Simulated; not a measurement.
# Bands of puckered SnS bilayer along high-symmetry lines

Puckered SnS bilayer; a = 4.178 Å and b = 4.042 Å in the plane. The bands below were calculated with the PBE functional (a plane-wave cutoff of 420 eV and 10 × 12 × 1 k-points). Zero is the top of the valence band.

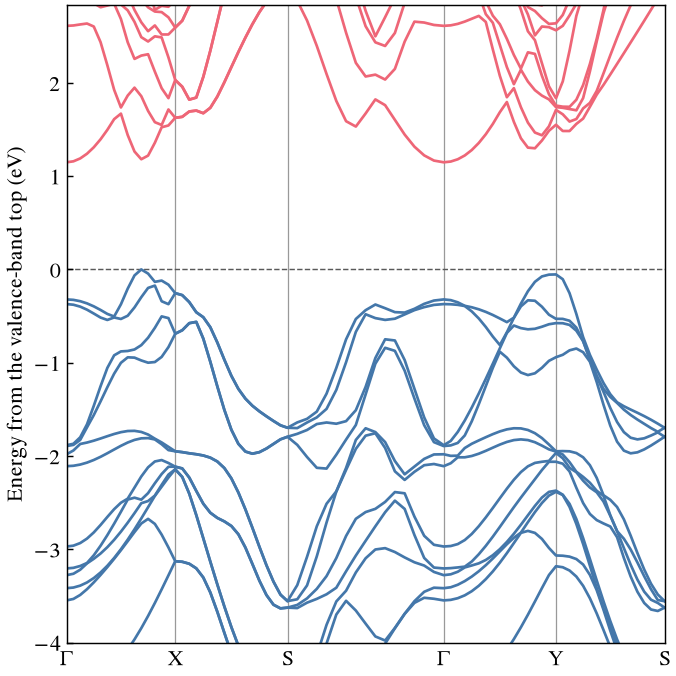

On the lines shown, the highest filled state is between X and Γ (about 31 % of the way from X), the lowest empty one at Γ. That makes an indirect gap of 1.15 eV. Vertical transitions start at 1.18 eV, between X and Γ (about 31 % of the way from X). PBE as a rule gives too small a gap, so the measured one is probably larger. Spin–orbit coupling is left out.

| point | highest filled (eV) | lowest empty (eV) | difference (eV) |
| --- | --- | --- | --- |
| Γ | −0.32 | 1.15 | 1.47 |
| X | −0.25 | 1.63 | 1.88 |
| S | −1.70 | 3.03 | 4.72 |
| Y | −0.05 | 1.55 | 1.60 |

Some of these levels lie outside the frame of the plot.

The run (SCF, bands and DOS, PBE-D3(BJ), SnS, 8 atoms, k-mesh 10×12×1, cutoff 420 eV) took 48 s on 4 threads of Intel Xeon Platinum 8488C (Sapphire Rapids), shared host.
